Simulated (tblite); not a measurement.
# C9H14Si: geometry relaxation (part 2 of 2)

Continued. System: C9H14Si. Method: GFN2-xTB geometry optimisation, gas phase (tblite 0.8.0). 

Geometry of the input (Å):
```
C  3.1334  -0.0979  2.3344
C  3.3228  0.1123  1.1598
C  3.5895  0.3439  -0.2055
C  2.6665  0.2344  -1.1932
C  1.2757  -0.1555  -1.0480
C  0.3945  0.4687  -0.2577
Si -1.3951  0.0245  -0.0840
C  -2.2058  1.1871  1.1522
C  -2.2466  0.1733  -1.7414
C  -1.5531  -1.7439  0.5437
H  2.9358  -0.2793  3.3660
H  4.5918  0.6239  -0.4744
H  2.9890  0.3870  -2.2012
H  0.9668  -0.9702  -1.7079
H  0.7032  1.3126  0.3698
H  -3.2738  0.9359  1.2785
H  -1.7312  1.1121  2.1318
H  -2.1409  2.2143  0.8077
H  -3.3144  -0.0666  -1.6466
H  -2.1642  1.1991  -2.1211
H  -1.8087  -0.4964  -2.4707
H  -1.0511  -1.8560  1.5076
H  -1.0883  -2.4363  -0.1542
H  -2.6073  -2.0241  0.6620
```

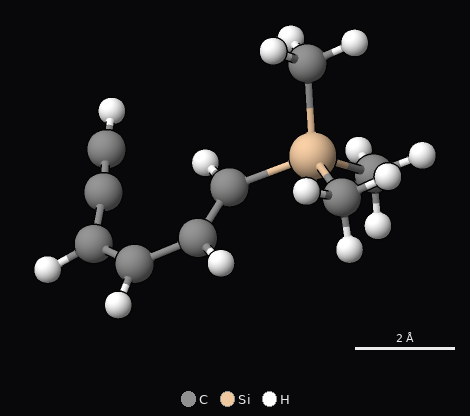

*The geometry at step 160 of the log (ball-and-stick view, seen at a tilt).*

### Trajectory as extended XYZ, continued
```
24
Properties=species:S:1:pos:R:3:forces:R:3 step=80 energy=-761.56978
C     3.0946    0.1453    2.3375    0.0000  -0.0090   0.0000
C     3.2452    0.2369    1.1471   -0.0120  -0.0020  -0.0040
C     3.5499    0.3282   -0.2216    0.0020   0.0000   0.0080
C     2.6882    0.2298   -1.2490    0.0140  -0.0150   0.0120
C     1.2564    0.0398   -1.1877    0.0120   0.0000  -0.0020
C     0.4622    0.3061   -0.1447    0.0100  -0.0100   0.0080
Si   -1.3923   -0.0366   -0.0626   -0.0080  -0.0020   0.0050
C    -2.1697    1.1844    1.1798   -0.0050   0.0110   0.0050
C    -2.2246    0.1453   -1.7705    0.0000   0.0000  -0.0020
C    -1.6406   -1.8213    0.5746   -0.0050  -0.0050   0.0010
H     2.9153    0.0600    3.3678    0.0010   0.0140  -0.0110
H     4.6069    0.4583   -0.4270   -0.0070   0.0110  -0.0100
H     3.1093    0.2612   -2.2473   -0.0180   0.0070  -0.0020
H     0.8164   -0.3368   -2.1038   -0.0090   0.0120  -0.0010
H     0.9266    0.7190    0.7409    0.0180  -0.0030   0.0070
H    -3.2280    0.9871    1.3201   -0.0060  -0.0040  -0.0050
H    -1.6926    1.1070    2.1520    0.0030  -0.0110   0.0040
H    -2.0702    2.2142    0.8512    0.0060   0.0060  -0.0220
H    -3.2902   -0.0556   -1.7099    0.0000   0.0050  -0.0010
H    -2.1015    1.1473   -2.1702    0.0060   0.0030   0.0080
H    -1.8048   -0.5488   -2.4920    0.0040  -0.0070   0.0060
H    -1.1742   -1.9567    1.5458    0.0000  -0.0020  -0.0010
H    -1.1999   -2.5472   -0.1021   -0.0010   0.0020  -0.0030
H    -2.6939   -2.0639    0.6790   -0.0050  -0.0030  -0.0010
24
Properties=species:S:1:pos:R:3:forces:R:3 step=100 energy=-761.57539
C     3.2071    0.1978    2.3354   -0.0080  -0.0090   0.0550
C     3.2974    0.2663    1.1376    0.0210   0.0240  -0.0420
C     3.5577    0.3639   -0.2395    0.0080  -0.0070   0.0120
C     2.6722    0.2646   -1.2465    0.0220   0.0020   0.0210
C     1.2445    0.0651   -1.1639    0.0170   0.0140  -0.0270
C     0.4747    0.2015   -0.0779   -0.0090  -0.0080  -0.0100
Si   -1.3909   -0.0714   -0.0412   -0.0440  -0.0540   0.0060
C    -2.1763    1.1879    1.1558   -0.0070  -0.0030   0.0080
C    -2.1756    0.1241   -1.7686   -0.0080   0.0020  -0.0160
C    -1.7365   -1.8462    0.5768   -0.0010  -0.0260   0.0120
H     3.0727    0.1328    3.3742   -0.0080  -0.0040  -0.0190
H     4.6052    0.5183   -0.4740    0.0060   0.0020  -0.0030
H     3.0689    0.3339   -2.2527   -0.0110  -0.0180  -0.0020
H     0.7790   -0.1956   -2.1069   -0.0200   0.0240  -0.0040
H     0.9575    0.4793    0.8494    0.0140   0.0160  -0.0070
H    -3.2442    1.0182    1.2526   -0.0110   0.0110   0.0030
H    -1.7435    1.1093    2.1481    0.0110   0.0100   0.0020
H    -2.0355    2.2086    0.8136    0.0080  -0.0010   0.0080
H    -3.2553    0.0183   -1.7159   -0.0060   0.0010  -0.0110
H    -1.9638    1.0971   -2.2005    0.0160   0.0100   0.0020
H    -1.8102   -0.6302   -2.4585    0.0060   0.0000  -0.0030
H    -1.2935   -2.0177    1.5532   -0.0100   0.0040   0.0040
H    -1.3206   -2.5850   -0.1023   -0.0050   0.0050   0.0050
H    -2.8027   -2.0380    0.6592    0.0190   0.0060   0.0050
24
Properties=species:S:1:pos:R:3:forces:R:3 step=120 energy=-761.57878
C     3.2357    0.2269    2.3286   -0.0050  -0.0010  -0.0140
C     3.3159    0.2995    1.1297    0.0160  -0.0010   0.0180
C     3.5601    0.3835   -0.2504   -0.0100   0.0160   0.0010
C     2.6604    0.2880   -1.2458   -0.0010  -0.0190  -0.0070
C     1.2310    0.1020   -1.1590    0.0060   0.0110  -0.0100
C     0.4697    0.1524   -0.0588   -0.0300  -0.0010   0.0090
Si   -1.4012   -0.1057   -0.0302    0.0050  -0.0230   0.0050
C    -2.1725    1.1824    1.1473    0.0080   0.0000  -0.0030
C    -2.1441    0.1146   -1.7730    0.0070  -0.0030   0.0020
C    -1.7797   -1.8720    0.5952    0.0010   0.0020   0.0010
H     3.1085    0.1592    3.3676   -0.0060   0.0040   0.0020
H     4.6049    0.5317   -0.5029   -0.0080  -0.0140   0.0160
H     3.0491    0.3438   -2.2557   -0.0020   0.0160  -0.0110
H     0.7516   -0.0763   -2.1145    0.0000  -0.0010   0.0110
H     0.9583    0.3540    0.8852    0.0260  -0.0120  -0.0120
H    -3.2465    1.0476    1.2313   -0.0010  -0.0030   0.0070
H    -1.7527    1.1069    2.1453   -0.0010  -0.0100   0.0090
H    -1.9954    2.1936    0.7946   -0.0010   0.0140   0.0000
H    -3.2284    0.0651   -1.7488   -0.0090  -0.0020  -0.0040
H    -1.8689    1.0752   -2.1967   -0.0040   0.0120  -0.0160
H    -1.7982   -0.6579   -2.4525   -0.0010  -0.0070  -0.0080
H    -1.3491   -2.0435    1.5773    0.0010   0.0040  -0.0070
H    -1.3708   -2.6210   -0.0769    0.0000   0.0060   0.0150
H    -2.8491   -2.0471    0.6708    0.0080   0.0120  -0.0030
24
Properties=species:S:1:pos:R:3:forces:R:3 step=140 energy=-761.58082
C     3.2366    0.2595    2.3256   -0.0050  -0.0040  -0.0090
C     3.3143    0.3145    1.1255    0.0000  -0.0030   0.0040
C     3.5531    0.3897   -0.2565    0.0000   0.0100   0.0070
C     2.6509    0.3146   -1.2521    0.0220   0.0030   0.0040
C     1.2196    0.1495   -1.1686    0.0220   0.0020   0.0090
C     0.4741    0.0910   -0.0581   -0.0050   0.0060   0.0070
Si   -1.3998   -0.1263   -0.0335   -0.0180   0.0090   0.0020
C    -2.1528    1.1722    1.1458   -0.0020   0.0020   0.0010
C    -2.1190    0.0959   -1.7863   -0.0040   0.0050   0.0010
C    -1.8165   -1.8719    0.6180    0.0060   0.0010  -0.0010
H     3.1097    0.2039    3.3658    0.0010   0.0050  -0.0130
H     4.5996    0.5217   -0.5105   -0.0060  -0.0080   0.0090
H     3.0396    0.3852   -2.2610    0.0060   0.0010  -0.0120
H     0.7267    0.0759   -2.1298   -0.0050   0.0000  -0.0150
H     0.9840    0.1742    0.8921    0.0000  -0.0070   0.0070
H    -3.2303    1.0589    1.2195    0.0020   0.0050  -0.0040
H    -1.7457    1.0717    2.1474    0.0040   0.0080  -0.0070
H    -1.9502    2.1843    0.8086    0.0010  -0.0040   0.0050
H    -3.2047    0.0852   -1.7758   -0.0030  -0.0020   0.0060
H    -1.8055    1.0416   -2.2180   -0.0120   0.0000  -0.0120
H    -1.7929   -0.6971   -2.4526    0.0020   0.0030   0.0040
H    -1.4023   -2.0247    1.6098   -0.0070  -0.0130   0.0020
H    -1.4105   -2.6430   -0.0294   -0.0030  -0.0110   0.0030
H    -2.8898   -2.0237    0.6817    0.0020  -0.0080   0.0030
24
Properties=species:S:1:pos:R:3:forces:R:3 step=160 energy=-761.58210
C     3.2010    0.2658    2.3259   -0.0030  -0.0050   0.0040
C     3.3033    0.3108    1.1274   -0.0030   0.0090   0.0000
C     3.5591    0.3816   -0.2513   -0.0010  -0.0070   0.0010
C     2.6635    0.3252   -1.2540   -0.0030  -0.0010  -0.0070
C     1.2289    0.1793   -1.1800   -0.0100   0.0090   0.0060
C     0.4821    0.0776   -0.0728    0.0020  -0.0190  -0.0060
Si   -1.3939   -0.1288   -0.0382   -0.0080   0.0020  -0.0100
C    -2.1316    1.1781    1.1423    0.0050   0.0000  -0.0030
C    -2.1399    0.0846   -1.7812   -0.0020   0.0010  -0.0050
C    -1.8108   -1.8718    0.6234    0.0000   0.0050  -0.0010
H     3.0501    0.2179    3.3629    0.0110   0.0010   0.0030
H     4.6101    0.4929   -0.4955    0.0000   0.0020   0.0060
H     3.0602    0.3970   -2.2598    0.0010   0.0000  -0.0070
H     0.7357    0.1563   -2.1448    0.0060   0.0020   0.0130
H     0.9962    0.1022    0.8789   -0.0100   0.0040  -0.0050
H    -3.2103    1.0773    1.2189    0.0090   0.0020  -0.0020
H    -1.7217    1.0750    2.1423   -0.0010   0.0050  -0.0020
H    -1.9182    2.1872    0.8032   -0.0020   0.0000   0.0020
H    -3.2251    0.0472   -1.7538    0.0090  -0.0010   0.0020
H    -1.8571    1.0382   -2.2172   -0.0060  -0.0060   0.0020
H    -1.8047   -0.6994   -2.4539    0.0000   0.0070   0.0050
H    -1.4058   -2.0170    1.6203   -0.0010  -0.0090  -0.0030
H    -1.3982   -2.6478   -0.0145   -0.0020   0.0000   0.0060
H    -2.8844   -2.0266    0.6792    0.0080  -0.0020   0.0010
24
Properties=species:S:1:pos:R:3:forces:R:3 step=180 energy=-761.58278
C     3.2026    0.2884    2.3307    0.0000  -0.0010   0.0000
C     3.2992    0.3237    1.1314   -0.0020   0.0000   0.0000
C     3.5559    0.3853   -0.2477   -0.0010   0.0020  -0.0040
C     2.6605    0.3472   -1.2514   -0.0020   0.0000   0.0010
C     1.2240    0.2199   -1.1769    0.0000  -0.0030   0.0000
C     0.4850    0.0257   -0.0774   -0.0030   0.0000   0.0040
Si   -1.3940   -0.1482   -0.0408    0.0020  -0.0030  -0.0030
C    -2.1050    1.1839    1.1283    0.0030  -0.0020  -0.0030
C    -2.1430    0.0673   -1.7817    0.0000   0.0020  -0.0010
C    -1.8325   -1.8813    0.6319    0.0000  -0.0040   0.0040
H     3.0604    0.2501    3.3692    0.0010   0.0000   0.0040
H     4.6088    0.4825   -0.4895    0.0010   0.0020  -0.0020
H     3.0572    0.4243   -2.2571    0.0000   0.0000   0.0030
H     0.7231    0.2842   -2.1353    0.0030  -0.0010  -0.0040
H     1.0063   -0.0433    0.8681   -0.0010  -0.0030   0.0020
H    -3.1860    1.1096    1.2011    0.0030   0.0010   0.0020
H    -1.7010    1.0806    2.1307    0.0000   0.0010  -0.0010
H    -1.8658    2.1842    0.7805   -0.0030   0.0020   0.0030
H    -3.2278    0.0296   -1.7509   -0.0030  -0.0050   0.0000
H    -1.8633    1.0219   -2.2166    0.0010   0.0060  -0.0010
H    -1.8090   -0.7147   -2.4569    0.0040  -0.0010  -0.0010
H    -1.4383   -2.0238    1.6333    0.0040   0.0030   0.0050
H    -1.4217   -2.6671    0.0051    0.0010   0.0020  -0.0060
H    -2.9074   -2.0272    0.6798   -0.0060   0.0030  -0.0010
24
Properties=species:S:1:pos:R:3:forces:R:3 step=200 energy=-761.58295
C     3.2018    0.2844    2.3333    0.0000   0.0000  -0.0020
C     3.2955    0.3240    1.1338    0.0050  -0.0010   0.0040
C     3.5533    0.3875   -0.2450    0.0020   0.0000   0.0010
C     2.6600    0.3430   -1.2502    0.0030   0.0010   0.0020
C     1.2240    0.2122   -1.1776   -0.0010   0.0020   0.0010
C     0.4832    0.0254   -0.0779   -0.0010   0.0000  -0.0030
Si   -1.3959   -0.1460   -0.0433    0.0000  -0.0040   0.0090
C    -2.1022    1.1873    1.1273    0.0010   0.0000  -0.0010
C    -2.1472    0.0686   -1.7833    0.0030   0.0000   0.0020
C    -1.8301   -1.8798    0.6306   -0.0010  -0.0010   0.0010
H     3.0616    0.2428    3.3720   -0.0020   0.0010   0.0000
H     4.6060    0.4900   -0.4857    0.0020   0.0000   0.0000
H     3.0587    0.4195   -2.2550   -0.0020   0.0010  -0.0020
H     0.7253    0.2703   -2.1375   -0.0030  -0.0010  -0.0020
H     1.0028   -0.0386    0.8691   -0.0030   0.0020  -0.0060
H    -3.1823    1.1110    1.2090    0.0020  -0.0010   0.0000
H    -1.6901    1.0874    2.1268   -0.0010   0.0000  -0.0010
H    -1.8681    2.1877    0.7760   -0.0020   0.0000   0.0000
H    -3.2310    0.0079   -1.7548   -0.0020  -0.0020   0.0020
H    -1.8862    1.0323   -2.2097    0.0000   0.0050  -0.0030
H    -1.7959   -0.7009   -2.4638    0.0030  -0.0030  -0.0030
H    -1.4275   -2.0229    1.6287   -0.0010  -0.0010  -0.0010
H    -1.4227   -2.6633   -0.0014   -0.0020  -0.0010   0.0010
H    -2.9045   -2.0270    0.6863   -0.0010   0.0030   0.0000
24
Properties=species:S:1:pos:R:3:forces:R:3 step=220 energy=-761.58311
C     3.2006    0.2885    2.3323    0.0000  -0.0010   0.0020
C     3.2976    0.3274    1.1331    0.0000  -0.0010  -0.0020
C     3.5550    0.3917   -0.2458   -0.0010   0.0000   0.0010
C     2.6606    0.3500   -1.2501    0.0000   0.0000   0.0000
C     1.2243    0.2194   -1.1771   -0.0010   0.0010   0.0010
C     0.4853    0.0117   -0.0799    0.0030  -0.0010   0.0000
Si   -1.3944   -0.1527   -0.0432    0.0000   0.0010   0.0010
C    -2.0943    1.1863    1.1248   -0.0010   0.0010   0.0000
C    -2.1415    0.0636   -1.7847    0.0000   0.0010  -0.0010
C    -1.8440   -1.8803    0.6362    0.0010   0.0000   0.0000
H     3.0587    0.2469    3.3709    0.0000   0.0010  -0.0010
H     4.6076    0.4946   -0.4871   -0.0010  -0.0010   0.0000
H     3.0580    0.4300   -2.2552   -0.0010   0.0010   0.0000
H     0.7239    0.2950   -2.1350   -0.0010  -0.0010   0.0010
H     1.0068   -0.0712    0.8645    0.0010   0.0000  -0.0010
H    -3.1740    1.1103    1.2124    0.0000   0.0000  -0.0010
H    -1.6775    1.0907    2.1227    0.0010   0.0010   0.0000
H    -1.8623    2.1853    0.7681    0.0000   0.0000   0.0000
H    -3.2241   -0.0197   -1.7627   -0.0010  -0.0010   0.0020
H    -1.8983    1.0368   -2.2003    0.0010   0.0010  -0.0020
H    -1.7711   -0.6915   -2.4713    0.0020  -0.0020   0.0000
H    -1.4360   -2.0271    1.6316    0.0010  -0.0010   0.0000
H    -1.4526   -2.6706    0.0028   -0.0010   0.0000  -0.0010
H    -2.9199   -2.0122    0.7006    0.0000   0.0010   0.0000
```

### Key numbers

```tsv
quantity	value
outcome	converged
total energy	−761.5831 eV
wall time	2.1 s
peak memory	0.2 GiB
```

Hardware used: one thread of Intel Xeon Platinum 8581C. The host was shared with other jobs.
